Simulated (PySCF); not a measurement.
```xyz
18

F     3.3908    0.3553   -2.1110
B     2.6100    0.0349   -1.0945
F     2.4956   -1.2682   -0.8531
O     2.0281    0.9826   -0.3944
C     1.1233    0.7661    0.6835
C    -0.3164    1.0068    0.2243
C    -0.7867   -0.0748   -0.7199
C    -1.3349   -1.3513   -0.1571
C    -2.2498   -0.3762   -0.8338
H     1.2317   -0.2537    1.0662
H     1.4033    1.4832    1.4604
H    -0.9568    1.0294    1.1073
H    -0.3663    1.9811   -0.2668
H    -0.1944   -0.1478   -1.6244
H    -1.1044   -2.2775   -0.6591
H    -1.3992   -1.4447    0.9168
H    -2.9306    0.1927   -0.2190
H    -2.6521   -0.6315   -1.8017
```

Geometry: GFN2-xTB.

These are results of PySCF, PBE0/pcSseg-1, SCF density, gas phase, non-relativistic, not measurements.

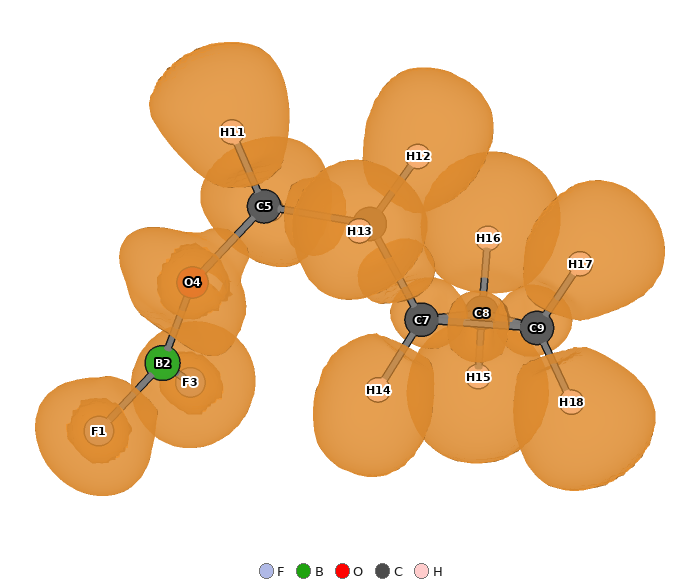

C5H9BF2O (SMILES FB(F)OCCC1CC1). Isosurface of the ELF at 0.75 (orange), seen at a tilt. Only the valence region is drawn (cores and ρ < 0.01 e/Å³ removed).

**Identify the bonds, lone pairs and shells in this picture.**

At this value the surface marks out five regions between bonded C–C atoms (shared pairs), nine regions around hydrogen nuclei, two regions on F in which the atom's valence shell and bonds are merged and one region on O in which the atom's valence shell and bonds are merged. Profiles from the grid: B–O (1.31 Å): the ELF peaks at about 0.90 between the atoms; a short, strongly polar bond. B–F (1.32 Å): the ELF peaks at about 0.85 between the atoms, as expected for a polar covalent bond.

Time and hardware: the PBE0/pcSseg-1 NMR shielding run behind this (18 atoms in its input) took 43 s of wall time on one thread of Arm Neoverse V1, with a peak memory of 0.86 GiB. The host was shared with other jobs, which can slow a run.
